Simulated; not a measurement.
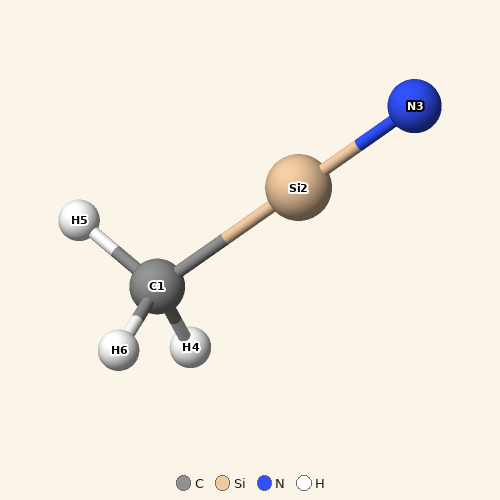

The system is CH₃NSi (SMILES C[Si]#N) with the probe Br-; the picture shows it without the atoms that are moved over the map. The probe is moved over a plane parallel to the molecule's main plane, 3.00 Å above it. First axis: x of the probe's Br atom. Second axis: y of the probe's Br atom. Nothing is relaxed (molecule and probe rigid). The grid has 13 × 9 points. Energies: kcal/mol, counted from molecule and probe far apart, each relaxed in its own basis (no counterpoise correction). The calculation used RHF/def2-SVPD.

Range: x of the probe's Br atom from −3.66 to 3.66 Å; y of the probe's Br atom from −2.44 to 2.44 Å.

What will the energy surface look like?

Answer. The lowest grid point is at x of the probe's Br atom = −3.05 Å, y of the probe's Br atom = 1.83 Å [nearest 1 H at 2.70 Å], −16.1 kcal/mol from molecule and probe far apart, each relaxed in its own basis (no counterpoise correction). The highest grid point, x of the probe's Br atom = 2.44 Å, y of the probe's Br atom = 0.00 Å [nearest 1 N at 3.10 Å], lies 33.9 kcal/mol above the lowest. Fitted over the points near the minimum, the curvatures are about 0.038 and 0.31 eV/Å² along the soft and the stiff direction.

| y of the probe's Br atom ↓, x of the probe's Br atom → | −3.66 | −3.05 | −2.44 | −1.83 | −1.22 | −0.61 | 0.00 | 0.61 | 1.22 | 1.83 | 2.44 | 3.05 | 3.66 |
| --- | --- | --- | --- | --- | --- | --- | --- | --- | --- | --- | --- | --- | --- |
| 2.44 | −14.0 | −14.9 | −15.2 | −14.7 | −13.6 | −11.5 | −7.9 | −3.1 | 1.9 | 6.1 | 8.8 | 10.3 | 10.7 |
| 1.83 | −15.4 | −16.1 | −15.8 | −15.3 | −14.8 | −13.4 | −9.7 | −3.6 | 3.1 | 8.3 | 11.2 | 12.5 | 12.6 |
| 1.22 | −16.0 | −15.7 | −14.2 | −13.4 | −14.2 | −14.3 | −10.8 | −3.4 | 5.2 | 11.3 | 14.1 | 14.8 | 14.3 |
| 0.61 | −15.9 | −14.6 | −11.9 | −10.9 | −12.9 | −14.6 | −11.4 | −2.7 | 7.6 | 14.4 | 16.7 | 16.6 | 15.7 |
| 0.00 | −15.7 | −14.2 | −11.4 | −10.6 | −13.0 | −15.0 | −11.7 | −2.3 | 8.7 | 15.8 | 17.8 | 17.4 | 16.2 |
| −0.61 | −15.6 | −14.7 | −12.9 | −12.5 | −14.4 | −15.4 | −11.7 | −2.8 | 7.5 | 14.4 | 16.7 | 16.7 | 15.7 |
| −1.22 | −15.4 | −15.4 | −14.7 | −14.6 | −15.3 | −15.0 | −11.1 | −3.5 | 5.1 | 11.3 | 14.1 | 14.8 | 14.4 |
| −1.83 | −14.7 | −15.3 | −15.4 | −15.3 | −15.0 | −13.5 | −9.7 | −3.6 | 3.1 | 8.3 | 11.3 | 12.5 | 12.6 |
| −2.44 | −13.4 | −14.2 | −14.5 | −14.3 | −13.3 | −11.3 | −7.8 | −3.1 | 2.0 | 6.1 | 8.8 | 10.3 | 10.7 |

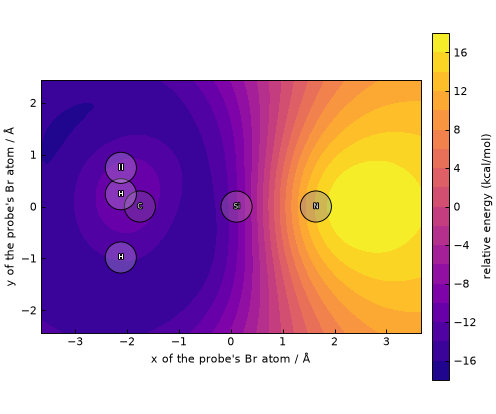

Drawn: filled contours, labelled circles for the molecule's atoms, projected on the plane. Between grid points the surface is interpolated.

Time for the 117 points that were run: 11 min on 1 thread of AMD EPYC 7R43 64-Core Processor (Zen 3), on a shared host.
